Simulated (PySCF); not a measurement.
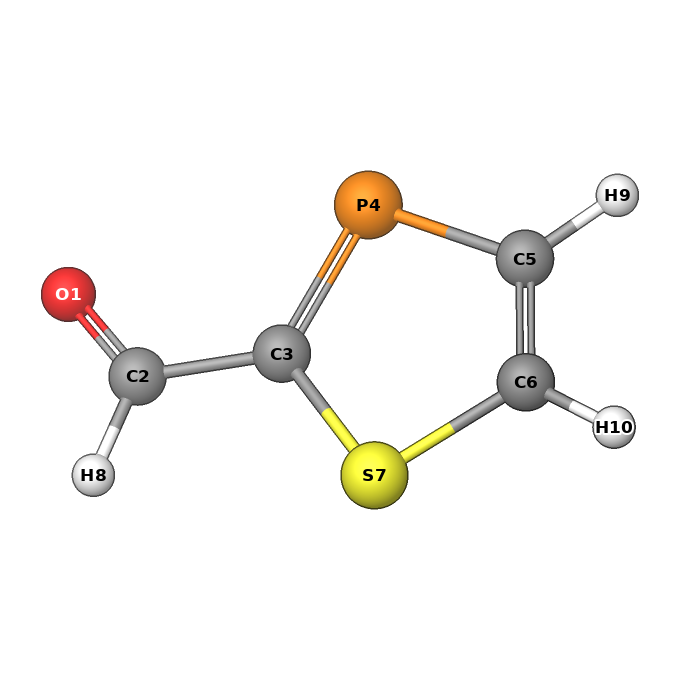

The geometry was computed by an optimisation with GFN2-xTB. No frequency run is at hand to confirm it as a minimum. Method: B3LYP/pcJ-1 indirect spin-spin coupling, non-relativistic, gas phase (PySCF 2.14.0). Isotopes: 13C, 1H, 17O, 31P, 33S.

Give the spin–spin coupling constants of these pairs, with the number of bonds between them: C3/P4, C2/P4, P4/S7, P4/H9, P4/C6, O1/P4, P4/H10.

| pair | bonds apart | J (Hz) |
| --- | --- | --- |
| C3, P4 | 1 | −80.5 |
| C2, P4 | 2 | 17.5 |
| P4, S7 | 2 | −9.5 |
| P4, H9 | 2 | 45.6 |
| P4, C6 | 2 | −17.7 |
| O1, P4 | 3 | −36.3 |
| P4, H10 | 3 | 5.5 |

The geometry is semi-empirical. Around P such bond lengths and angles can be off by a tenth of an ångström or more and by several degrees, and values that hang on the shape move with them.

Cost: the B3LYP/pcJ-1 indirect spin-spin coupling run behind this (10 atoms in its input) took 81 s of wall time on one thread (processor not recorded).
